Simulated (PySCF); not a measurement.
# C3H9Tl: NMR shieldings

Aim: compute the NMR shieldings of C3H9Tl (`[CH3][Tl]([CH3])[CH3]`).

Programs: PySCF 2.14.0, with routines of our own; each step states its level. All values are computed. Atoms count from 0.

### 1 The system as given

13 atoms, charge 0, multiplicity 1; geometry from: GFN2-xTB.

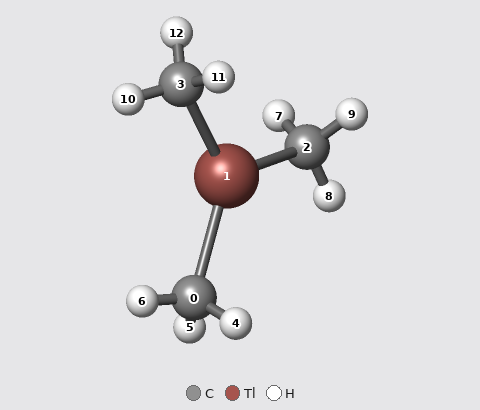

The starting geometry (carbon grey, thallium brown, hydrogen white); sticks join atoms by distance alone.

### 2 NMR shieldings: PBE0/pcJ-1 Tl:dyall-v2z, spin-free

Job settings and geometry (Å):

```
{"job": {"xc": "PBE0", "basis": {"default": "pcJ-1", "Tl": "dyall-v2z"}, "rel": "sf", "two": true, "kind": "hnmr"}, "charge": 0, "multiplicity": 1}
C     -0.482377     2.279627    -0.153389
Tl     0.000956    -0.000003     0.025993
C      2.221995    -0.716320     0.153341
C     -1.740289    -1.559091     0.012677
H     -0.405019     2.577907    -1.195740
H      0.221664     2.869105     0.424500
H     -1.487632     2.494951     0.191890
H      2.414596    -1.151580     1.130052
H      2.908787     0.108532    -0.001074
H      2.409624    -1.475086    -0.600539
H     -2.643772    -1.128462     0.431056
H     -1.943348    -1.851681    -1.014509
H     -1.479573    -2.447413     0.578016
```

Level: PBE0/pcJ-1 Tl:dyall-v2z GIAO NMR shielding, X2C without spin-orbit coupling but with the spin-dependent field terms, Gaussian nuclei, gas phase.

Command:

```bash
OMP_NUM_THREADS=1 python heavy_run.py task.json out
```

This one command runs all jobs of the session in turn.

The program printed:

```text
spin-free SCF
coarse grid: 46344 points
cycle   1  E = -20368.8312072837  dE = -1.178e+00  |g| = 1.813e+00  |ddm| = 2.830e+00
cycle   2  E = -20368.7771839364  dE =  5.402e-02  |g| = 9.488e-01  |ddm| = 1.223e+00
cycle   3  E = -20368.8477889290  dE = -7.060e-02  |g| = 7.952e-01  |ddm| = 1.179e+00
cycle   4  E = -20368.9137685654  dE = -6.598e-02  |g| = 8.773e-02  |ddm| = 4.267e-01
cycle   5  E = -20368.9153111625  dE = -1.543e-03  |g| = 4.531e-03  |ddm| = 6.298e-02
cycle   6  E = -20368.9153121866  dE = -1.024e-06  |g| = 1.409e-03  |ddm| = 3.648e-03
final grid: 96776 points
cycle   7  E = -20368.9107455135  dE = -2.246e-04  |g| = 6.583e-02  |ddm| = 1.945e-03
cycle   8  E = -20368.9107453622  dE =  1.513e-07  |g| = 2.865e-03  |ddm| = 2.043e-03
cycle   9  E = -20368.9107450311  dE =  3.311e-07  |g| = 3.755e-03  |ddm| = 2.599e-03
cycle  10  E = -20368.9107457988  dE = -7.677e-07  |g| = 2.069e-04  |ddm| = 1.590e-03
cycle  11  E = -20368.9107458095  dE = -1.070e-08  |g| = 3.792e-05  |ddm| = 2.171e-04
cycle  12  E = -20368.9107458099  dE = -3.274e-10  |g| = 4.989e-06  |ddm| = 3.576e-05
converged SCF energy = -20368.9107458099
two-component SCF
cycle   1  E = -20368.9107458078  dE = -2.037e+04  |FDS-SDF| = 4.988e-06
cycle   2  E = -20368.9107458077  dE =  1.601e-10  |FDS-SDF| = 6.692e-06
converged, E = -20368.9107458077

Field gradients (au) and densities at the nuclei (bohr^-3)
atom        Vxx        Vyy        Vzz        centre      nuclear mean
  0 C     -0.0361    -0.0592     0.0953        125.753        125.751
  1 Tl    -6.6536    -6.6715    13.3251    2505796.662    2285814.630
  2 C     -0.0376    -0.0594     0.0970        125.753        125.751
  3 C     -0.0365    -0.0601     0.0967        125.753        125.751
  4 H     -0.1560    -0.1629     0.3189          0.474          0.474
  5 H     -0.1563    -0.1652     0.3215          0.476          0.476
  6 H     -0.1563    -0.1658     0.3221          0.476          0.476
  7 H     -0.1560    -0.1634     0.3194          0.474          0.474
  8 H     -0.1561    -0.1658     0.3219          0.477          0.477
  9 H     -0.1560    -0.1640     0.3200          0.475          0.475
 10 H     -0.1563    -0.1653     0.3216          0.476          0.476
 11 H     -0.1558    -0.1626     0.3184          0.474          0.474
 12 H     -0.1562    -0.1654     0.3217          0.476          0.476
without picture change
  1 Tl                          17.6597                   6661855.501

Core orbital energies (eV)
atom   shell        mean    spread
  1 Tl 1s       -85459.893   0.000
  1 Tl 2s       -15252.628   0.000
  1 Tl 3s        -3659.253   0.000
  1 Tl 4s         -826.445   0.000
  1 Tl 5s         -136.047   0.000
  1 Tl 2p1/2    -13184.090   0.000
  1 Tl 2p3/2    -13184.052   0.000
  1 Tl 3p1/2     -3058.161   0.000
  1 Tl 3p3/2     -3058.054   0.000
  1 Tl 4p1/2      -627.407   0.000
  1 Tl 4p3/2      -627.218   0.001
  1 Tl 5p1/2       -80.955   0.000
  1 Tl 5p3/2       -80.684   0.000
  1 Tl 3d3/2     -2404.677   0.025
  1 Tl 3d5/2     -2404.616   0.073
  1 Tl 4d3/2      -385.138   0.051
  1 Tl 4d5/2      -385.018   0.141
  1 Tl 5d3/2       -17.485   0.144
  1 Tl 5d5/2       -17.381   0.043
  1 Tl 4f5/2      -119.493   0.025
  1 Tl 4f7/2      -119.356   0.112

Shielding tensors (ppm)
atom      isotropic    diamagn.    paramagn.     s11        s22        s33       span
  0 C       173.14      249.71      -76.57     145.84     174.01     199.56      53.72
  1 Tl    10302.67     8615.58     1687.09    9916.33    9928.33   11063.35    1147.03
  2 C       173.62      249.69      -76.07     145.93     175.45     199.48      53.56
  3 C       173.51      249.69      -76.18     145.89     175.14     199.49      53.61
  4 H        31.22       30.06        1.17      26.09      27.78      39.80      13.72
  5 H        30.78       30.13        0.65      25.14      28.15      39.04      13.90
  6 H        30.69       30.17        0.53      24.92      28.27      38.89      13.97
  7 H        31.14       30.01        1.12      25.83      27.85      39.72      13.89
  8 H        30.59       30.18        0.41      24.72      28.33      38.71      13.99
  9 H        30.97       30.09        0.87      25.44      28.07      39.39      13.95
 10 H        30.73       30.16        0.57      25.00      28.24      38.96      13.96
 11 H        31.26       30.04        1.21      26.09      27.79      39.89      13.80
 12 H        30.71       30.11        0.60      24.98      28.17      38.98      14.00
```

Run time: 5.3 min. Hardware: 1 thread of Arm Neoverse V2, shared host; peak memory 2.2 GiB.

### 3 NMR shieldings: PBE0/pcJ-1 Tl:dyall-v2z, non-relativistic

Settings changed since step 2:

```diff
@@ -1,2 +1,2 @@
-{"job": {"xc": "PBE0", "basis": {"default": "pcJ-1", "Tl": "dyall-v2z"}, "rel": "sf", "two": true, "kind": "hnmr"}, "charge": 0, "multiplicity": 1}
+{"job": {"xc": "PBE0", "basis": {"default": "pcJ-1", "Tl": "dyall-v2z"}, "rel": "nr", "kind": "hnmr"}, "charge": 0, "multiplicity": 1}
 C     -0.482377     2.279627    -0.153389
```

Method: PBE0/pcJ-1 Tl:dyall-v2z GIAO NMR shielding, non-relativistic, Gaussian nuclei, gas phase.

The program printed:

```text
non-relativistic SCF
coarse grid: 46344 points
cycle   1  E = -19081.5581238235  dE = -4.051e+03  |g| = 3.717e+01  |ddm| = 9.113e+00
cycle   2  E = -19081.4414020714  dE =  1.167e-01  |g| = 1.354e+01  |ddm| = 4.303e+00
cycle   3  E = -19082.5115897526  dE = -1.070e+00  |g| = 8.439e+00  |ddm| = 4.774e+00
cycle   4  E = -19084.4803753941  dE = -1.969e+00  |g| = 9.611e-01  |ddm| = 2.565e+00
cycle   5  E = -19084.5398181619  dE = -5.944e-02  |g| = 2.619e-01  |ddm| = 8.226e-01
cycle   6  E = -19084.5492419525  dE = -9.424e-03  |g| = 5.152e-02  |ddm| = 2.499e-01
cycle   7  E = -19084.5498933399  dE = -6.514e-04  |g| = 1.105e-02  |ddm| = 5.260e-02
cycle   8  E = -19084.5499163331  dE = -2.299e-05  |g| = 8.493e-04  |ddm| = 9.565e-03
cycle   9  E = -19084.5499165324  dE = -1.993e-07  |g| = 1.463e-04  |ddm| = 1.311e-03
final grid: 96776 points
cycle  10  E = -19084.5491678502  dE = -2.965e-07  |g| = 2.565e-03  |ddm| = 6.484e-04
cycle  11  E = -19084.5491678507  dE = -4.438e-10  |g| = 1.662e-04  |ddm| = 2.555e-04
cycle  12  E = -19084.5491678502  dE =  4.875e-10  |g| = 2.368e-04  |ddm| = 2.337e-04
cycle  13  E = -19084.5491678530  dE = -2.841e-09  |g| = 1.614e-05  |ddm| = 1.008e-04
converged SCF energy = -19084.5491678530
check of the scalar solution
cycle   1  E = -19084.5491678530  dE = -1.908e+04  |FDS-SDF| = 1.614e-05
cycle   2  E = -19084.5491678531  dE = -9.095e-11  |FDS-SDF| = 1.744e-05
converged, E = -19084.5491678531

Field gradients (au) and densities at the nuclei (bohr^-3)
atom        Vxx        Vyy        Vzz        centre      nuclear mean
  0 C     -0.0058    -0.0102     0.0161        125.153        125.150
  1 Tl    -4.8993    -4.9250     9.8243     375713.013     373281.591
  2 C     -0.0039    -0.0105     0.0144        125.153        125.150
  3 C     -0.0049    -0.0109     0.0158        125.153        125.150
  4 H     -0.1555    -0.1659     0.3213          0.473          0.473
  5 H     -0.1555    -0.1683     0.3238          0.475          0.475
  6 H     -0.1555    -0.1688     0.3244          0.476          0.476
  7 H     -0.1554    -0.1665     0.3219          0.473          0.473
  8 H     -0.1552    -0.1690     0.3242          0.476          0.476
  9 H     -0.1554    -0.1670     0.3224          0.474          0.474
 10 H     -0.1555    -0.1684     0.3239          0.475          0.475
 11 H     -0.1553    -0.1656     0.3209          0.473          0.473
 12 H     -0.1554    -0.1686     0.3240          0.475          0.475

Core orbital energies (eV)
atom   shell        mean    spread
  1 Tl 1s       -77136.068   0.000
  1 Tl 2s       -12993.559   0.000
  1 Tl 3s        -3094.269   0.000
  1 Tl 4s         -683.067   0.000
  1 Tl 5s         -109.008   0.000
  1 Tl 2p       -12502.250   0.036
  1 Tl 3p        -2860.880   0.111
  1 Tl 4p         -580.769   0.215
  1 Tl 5p          -74.830   0.361
  1 Tl 3d        -2426.455   0.095
  1 Tl 4d         -392.377   0.211
  1 Tl 5d          -20.252   0.315
  1 Tl 4f         -136.925   0.229

Shielding tensors (ppm)
atom      isotropic    diamagn.    paramagn.     s11        s22        s33       span
  0 C       191.91      252.47      -60.56     173.35     198.59     203.79      30.44
  1 Tl     5301.81     9896.62    -4594.81    5086.37    5094.95    5724.11     637.74
  2 C       192.43      252.45      -60.02     173.45     199.96     203.87      30.42
  3 C       192.31      252.44      -60.13     173.53     198.80     204.61      31.08
  4 H        32.04       30.32        1.72      26.31      28.45      41.36      15.05
  5 H        31.60       30.42        1.19      25.38      28.82      40.61      15.23
  6 H        31.51       30.45        1.06      25.14      28.94      40.46      15.32
  7 H        31.95       30.29        1.66      26.07      28.50      41.29      15.22
  8 H        31.42       30.47        0.95      24.95      29.01      40.29      15.34
  9 H        31.79       30.37        1.43      25.69      28.73      40.96      15.27
 10 H        31.56       30.44        1.11      25.23      28.91      40.53      15.30
 11 H        32.08       30.31        1.77      26.31      28.47      41.45      15.14
 12 H        31.54       30.39        1.15      25.23      28.85      40.56      15.33
```

It took 2 min on 1 thread of Arm Neoverse V2, shared host; peak memory 1.8 GiB.

### 4 NMR shieldings: GIAO PBE0/pcJ-1 Tl:def2-TZVP, core potentials from Rb on, else non-relativistic

Settings changed since step 3:

```diff
@@ -1,2 +1,2 @@
-{"job": {"xc": "PBE0", "basis": {"default": "pcJ-1", "Tl": "dyall-v2z"}, "rel": "nr", "kind": "hnmr"}, "charge": 0, "multiplicity": 1}
+{"job": {"xc": "PBE0", "basis": {"default": "pcJ-1", "Tl": "def2-TZVP"}, "rel": "ecp", "pop": false, "kind": "hnmr"}, "charge": 0, "multiplicity": 1}
 C     -0.482377     2.279627    -0.153389
```

With the program's defaults for keys left out, this is: GIAO PBE0/pcJ-1 Tl:def2-TZVP NMR shielding, scalar-relativistic core potentials on the heavy atoms, no spin-orbit coupling, gas phase.

The program printed:

```text
coarse grid: 46344 points
cycle   1  E = -291.3040995888  dE = -2.986e+01  |g| = 1.713e+00  |ddm| = 9.703e+00
cycle   2  E = -290.8394269968  dE =  4.647e-01  |g| = 2.486e+00  |ddm| = 5.284e+00
cycle   3  E = -292.0367530294  dE = -1.197e+00  |g| = 1.339e-01  |ddm| = 2.530e+00
cycle   4  E = -292.0381423006  dE = -1.389e-03  |g| = 1.196e-01  |ddm| = 2.058e-01
cycle   5  E = -292.0416011158  dE = -3.459e-03  |g| = 1.132e-02  |ddm| = 9.365e-02
cycle   6  E = -292.0416405509  dE = -3.944e-05  |g| = 1.265e-03  |ddm| = 1.727e-02
cycle   7  E = -292.0416409425  dE = -3.916e-07  |g| = 4.437e-04  |ddm| = 1.884e-03
final grid: 96776 points
cycle   8  E = -292.0416233098  dE =  7.078e-08  |g| = 7.515e-04  |ddm| = 1.295e-03
cycle   9  E = -292.0416230138  dE =  2.959e-07  |g| = 1.286e-03  |ddm| = 1.867e-03
cycle  10  E = -292.0416234604  dE = -4.466e-07  |g| = 5.376e-05  |ddm| = 1.191e-03
cycle  11  E = -292.0416234609  dE = -5.537e-10  |g| = 5.133e-06  |ddm| = 4.562e-05
converged SCF energy = -292.0416234609

GIAO shielding tensors (ppm)
atom      isotropic    diamagn.    paramagn.     s11        s22        s33       span
  0 C      172.302     250.277     -77.975    145.802    174.671    196.434     50.631
  1 Tl         nan         nan         nan        nan        nan        nan        nan
  2 C      172.951     250.299     -77.348    146.231    176.315    196.307     50.077
  3 C      172.844     250.270     -77.426    146.186    175.996    196.351     50.165
  4 H       31.290      30.089       1.201     26.581     28.060     39.229     12.647
  5 H       30.782      30.171       0.611     25.543     28.540     38.263     12.720
  6 H       30.665      30.206       0.459     25.289     28.645     38.062     12.773
  7 H       31.189      30.079       1.109     26.318     28.174     39.075     12.757
  8 H       30.522      30.214       0.308     25.073     28.689     37.805     12.732
  9 H       30.991      30.168       0.823     25.896     28.399     38.678     12.782
 10 H       30.707      30.205       0.501     25.400     28.604     38.115     12.715
 11 H       31.305      30.096       1.209     26.590     28.050     39.275     12.685
 12 H       30.688      30.159       0.529     25.378     28.541     38.144     12.766
```

Run time: 17 s. Hardware: 1 thread of Arm Neoverse V2, shared host; peak memory 1.4 GiB.

An atom whose core is replaced by a potential has no meaningful shielding, so its row holds no numbers.

### 5 Shieldings side by side

| run | Tl1 | C0 | C2 | C3 | H8 | H12 | H6 | time |
| --- | --- | --- | --- | --- | --- | --- | --- | --- |
| step 2, PBE0/pcJ-1 Tl:dyall-v2z, spin-free with spin-dependent field terms | 10302.7 | 173.1 | 173.6 | 173.5 | 30.6 | 30.7 | 30.7 | 5.3 min |
| step 3, PBE0/pcJ-1 Tl:dyall-v2z, non-relativistic | 5301.8 | 191.9 | 192.4 | 192.3 | 31.4 | 31.5 | 31.5 | 2 min |
| step 4, GIAO PBE0/pcJ-1 Tl:def2-TZVP, core potentials from Rb on, else non-relativistic | – | 172.3 | 173.0 | 172.8 | 30.5 | 30.7 | 30.7 | 17 s |

### 6 What came out

| quantity | value |
| --- | --- |
| shieldings (step 2, PBE0/pcJ-1 Tl:dyall-v2z, spin-free with spin-dependent field terms) | C0 173.1, Tl1 10302.7, C2 173.6, C3 173.5 ppm |
| shieldings (step 3, PBE0/pcJ-1 Tl:dyall-v2z, non-relativistic) | C0 191.9, Tl1 5301.8, C2 192.4, C3 192.3 ppm |
| shieldings (step 4, GIAO PBE0/pcJ-1 Tl:def2-TZVP, core potentials from Rb on, else non-relativistic) | C0 172.3, C2 173.0, C3 172.8 ppm |

What this shows: In step 2, Tl1 has the widest tensor, 1147 ppm. The steps not marked spin–orbit leave spin-orbit coupling out. Tl1 moves most between the runs, by 5001 ppm; the labels say what changes from run to run. No run holds spin-orbit coupling, which is large for shieldings at and beside heavy atoms. The geometry comes from tight binding, which is rough for metal atoms, and these values hang on it.
